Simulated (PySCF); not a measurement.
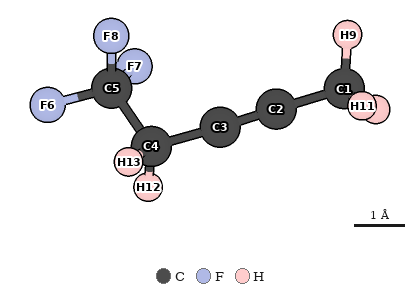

Figure 1. The input geometry (ball-and-stick view, seen at a tilt; atoms are numbered from 1 in the order of the input).

**C5H5F3: excited-state calculation**

- system: C5H5F3
- method: TDDFT PBE0/6-31++G**, vertical, gas phase, core orbitals frozen in the response (PySCF 2.14.0)

The geometry comes from this level: GFN2-xTB. It belongs to a series of runs on one base structure; here: PBE0/6-31++G**; 12 states; conv 1e-07; level_shift 0.2.

### Input file
```
{"job": {"kind": "uv", "xc": "PBE0", "basis": "6-31++G**", "nstates": 12, "ntriplets": 5, "tda": false, "scf": {"conv": 1e-07, "level_shift": 0.2}}, "charge": 0, "multiplicity": 1}
C      2.578107     0.390748     0.893094
C      1.317618     0.116702     0.245130
C      0.284786    -0.116837    -0.314741
C     -0.996983    -0.384405    -0.941622
C     -2.129846    -0.119798     0.037024
F     -3.328634    -0.364226    -0.523167
F     -2.164072     1.151077     0.459930
F     -2.059991    -0.890125     1.131169
H      2.428581     0.460501     1.969683
H      2.986822     1.332547     0.529125
H      3.286358    -0.409934     0.683769
H     -1.144469     0.263930    -1.809716
H     -1.062666    -1.429694    -1.255997
```

The first line tells a small driver script what to run in PySCF; the rest is the geometry in Å.

Launch command:
```bash
OMP_NUM_THREADS=1 python <driver script> task.json out
```

### The program's output
```
final grid: 117712 points
cycle   1  E = -492.3527279580  dE =  1.304e+00  |g| = 9.378e-01  |ddm| = 6.014e+02
cycle   2  E = -492.3661896771  dE = -1.346e-02  |g| = 1.013e+00  |ddm| = 2.847e+00
cycle   3  E = -492.5252158343  dE = -1.590e-01  |g| = 1.573e-01  |ddm| = 1.330e+00
cycle   4  E = -492.5303780833  dE = -5.162e-03  |g| = 3.046e-02  |ddm| = 3.518e-01
cycle   5  E = -492.5305599558  dE = -1.819e-04  |g| = 7.874e-03  |ddm| = 2.222e-01
cycle   6  E = -492.5305732924  dE = -1.334e-05  |g| = 3.701e-03  |ddm| = 4.027e-02
cycle   7  E = -492.5305757041  dE = -2.412e-06  |g| = 8.190e-04  |ddm| = 1.592e-02
cycle   8  E = -492.5305758633  dE = -1.592e-07  |g| = 1.513e-04  |ddm| = 1.111e-02
cycle   9  E = -492.5305758730  dE = -9.640e-09  |g| = 5.906e-05  |ddm| = 4.008e-03
level shift removed, Fock matrix diagonalised once more
converged SCF energy = -492.5305758730

Static polarisability (au): isotropic 58.919, principal 45.833 47.029 83.895

Singlet excitations
state   eV       nm        f      main configurations
  1   6.4852    191.2   0.00159   H->L 0.87
  2   6.5807    188.4   0.00079   H->L+3 0.36, H->L+1 0.17, H->L+5 0.16
  3   6.5897    188.1   0.00681   H-1->L 0.95
  4   6.8830    180.1   0.00348   H-1->L+1 0.24, H->L+4 0.24, H-1->L+3 0.21
  5   6.9636    178.0   0.00065   H-1->L+4 0.50, H-1->L+8 0.17, H->L+1 0.13
  6   7.1250    174.0   0.00086   H->L+1 0.65, H->L+3 0.22
  7   7.1933    172.4   0.01087   H-1->L+1 0.72, H-1->L+3 0.14
  8   7.5018    165.3   0.00251   H->L+2 0.78, H->L+4 0.16
  9   7.6037    163.1   0.00283   H-1->L+2 0.77, H-1->L+4 0.19
 10   7.8626    157.7   0.10400   H-1->L+3 0.41, H-1->L+5 0.33, H->L+4 0.15
 11   7.8752    157.4   0.00389   H->L+5 0.68, H->L+3 0.24
 12   8.1382    152.3   0.11334   H->L+8 0.30, H-1->L+5 0.29, H->L+4 0.29

Triplet excitations (Tamm-Dancoff, eV): 5.4294 5.9215 5.9610 6.4091 6.5047
```

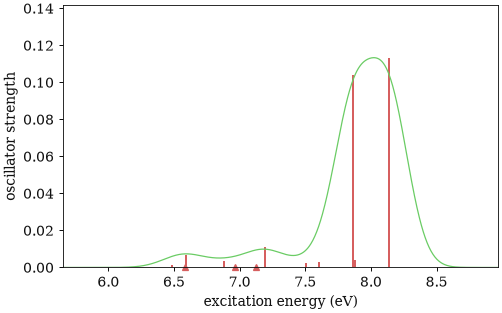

Figure 2. Computed excitations as sticks (degenerate states added up, dark ones marked on the axis), with a Gaussian envelope of 0.35 eV full width at half maximum, scaled to the tallest. Of the 12 states the lowest lies at 6.49 eV (f = 0.002); the strongest line is at 8.14 eV, or 152 nm (f = 0.113).

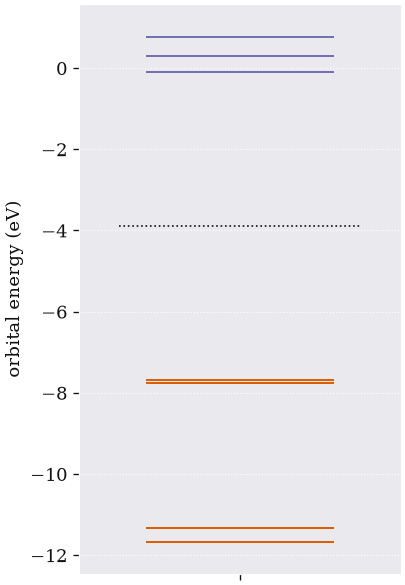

Figure 3. Orbital energies near the frontier; the dotted line parts filled from empty levels, and levels within 0.02 eV of each other stand side by side. Highest filled −7.68 eV, lowest empty −0.10 eV, 7.58 eV apart.

### Summary

| quantity | value |
| --- | --- |
| outcome | converged |
| total energy | −492.530576 hartree |
| HOMO | −7.68 eV |
| LUMO | −0.10 eV |
| dipole moment | 2.67 D |
| mean polarisability | 58.92 a.u. |
| lowest singlet excitation | 6.49 eV |
| hardware | 1 CPU thread, shared host |
| wall time | 35 s |
| peak memory | 0.84 GiB |

### Remarks

Settings chosen away from the usual ones: PBE0/6-31++G**; 12 states; conv 1e-07; level_shift 0.2.

Hardware used: one thread of Intel Xeon Platinum 8375C. The machine was shared with other jobs.
